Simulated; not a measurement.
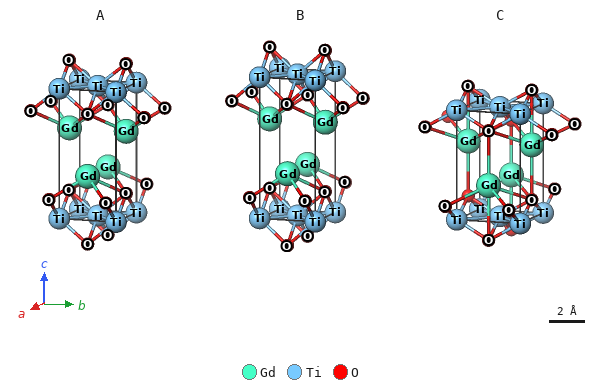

3 geometries from one relaxation of solid GdTiO (a generated structure, set up in P4/nmm) (coarse preliminary run), in shuffled order. A ball-and-stick model of the cell of the calculation, seen slightly off an axis.

All numbers below come from DFT PBE, scalar-relativistic, plane waves, PAW. Set-up: plane-wave cutoff 420 eV; k-point mesh 4 × 4 × 4; occupations gaussian; smearing width 0.1 eV; collinear spin; cell and atoms relaxed; force threshold 0.04 eV/Å; at most 70 steps.

### Order the frames from highest to lowest energy.

C, A, B. They are steps 0, 4, 16, at +492 meV per atom, +71.3 meV per atom relative to the last. The energy falls by 492 meV per atom in 12 accepted moves (16 points after the start). Largest force component: 2.1 eV/Å at the start, 0.0028 eV/Å at the end. Pressure: −0.49 GPa at the start and −0.01 GPa at the end. The line search rejected the trial step at point 6 of the run. The SCF was repeated 3 times at an unchanged geometry on a basis and grid sized afresh for the cell, which shifted the energy by 37.9 meV per atom at most. The largest moves relative to the cell, 0.085 Å, are those of O atoms. Largest moves by element: O 0.085 Å, Gd 0.014 Å. Ti stays in place. Cell: a = b 3.938 → 3.452 Å (−12.3 %), c 6.483 → 8.365 Å (+29.0 %). Volume −0.8 %. Among the contacts that change: Gd–O 3.241 → 4.254 Å, Gd–O 3.241 → 4.111 Å, Gd–Gd 3.938 → 3.452 Å, Ti–Ti 2.784 → 2.441 Å. Among the angles between lasting bonds that change: O–Gd–O 139.1° → 126.2°, O–Gd–O 83.0° → 78.2°. The space group stays P4/nmm (No. 129).

Limits of the set-up: the k-point mesh is coarse for a cell with partly filled bands.

The PBE cell relaxation behind this (6 atoms in its input) took 12 min on one thread of Intel Xeon at 2.5 GHz (Skylake/Cascade Lake), with a peak memory of 0.55 GiB. The command was `dft run input.yaml --threads 1 --pin off --max-ram 2560MiB --backend cpu --events-out ev --progress --plain --runs-dir out`. The host was shared, so the time is rough. The program was a development build.
